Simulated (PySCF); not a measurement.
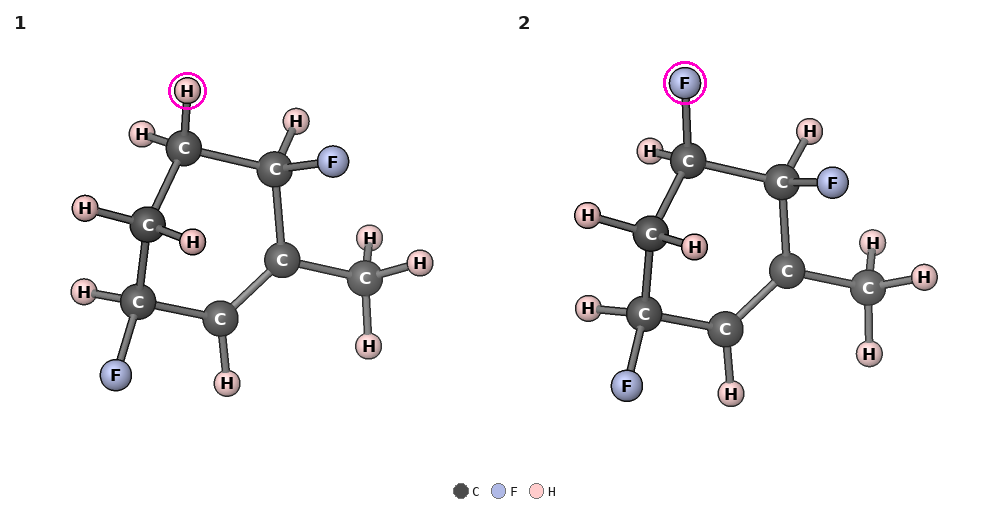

2 molecules with one skeleton, seen from the same side and at one scale; the atom that differs is circled. Each species is neutral and a spin singlet. Computed geometries: GFN2-xTB optimisations, one conformation each. Properties computed with PySCF 2.14.0.

One atom differs, called X below: H in panel 1, F in panel 2. Their formulas are C7H10F2 (`CC1=C[C@@H](F)CC[C@H]1F`), C7H9F3 (`CC1=C[C@@H](F)C[C@@H](F)[C@H]1F`).

> In which is the Hirshfeld charge of X higher (PBE0/pcSseg-1)?

In panel 1 (X = H).

> In which is the HOMO energy (Kohn–Sham orbital) higher (PBE0/pcSseg-1)?

In panel 1 (X = H).

Give the values. With GFN2-xTB: length of X–C (Å), angle H–C–X (°). With PBE0/pcSseg-1: dipole moment (D), HOMO energy (Kohn–Sham orbital) (eV), HOMO–LUMO gap (eV), Hirshfeld charge of X (e), GIAO shielding of the C bonded to X (ppm).

```csv
quantity,1 (H),2 (F),2 − 1
length of X–C (Å),1.091,1.375,+0.284
angle H–C–X (°),108.6,106.1,−2.5
dipole moment (D),2.59,3.23,+0.64
HOMO energy (Kohn–Sham orbital) (eV),−7.59,−7.95,−0.36
HOMO–LUMO gap (eV),7.39,7.46,+0.07
Hirshfeld charge of X (e),0.05,−0.11,−0.16
GIAO shielding of the C bonded to X (ppm),155.7,96.1,−59.6
```

Cost: of two timed runs behind this (PBE0/pcSseg-1 NMR shielding; inputs of 19 atoms), the shorter took 39 s of wall time and the longer 46 s, on one thread of Arm Neoverse V2. The hosts were shared with other jobs.
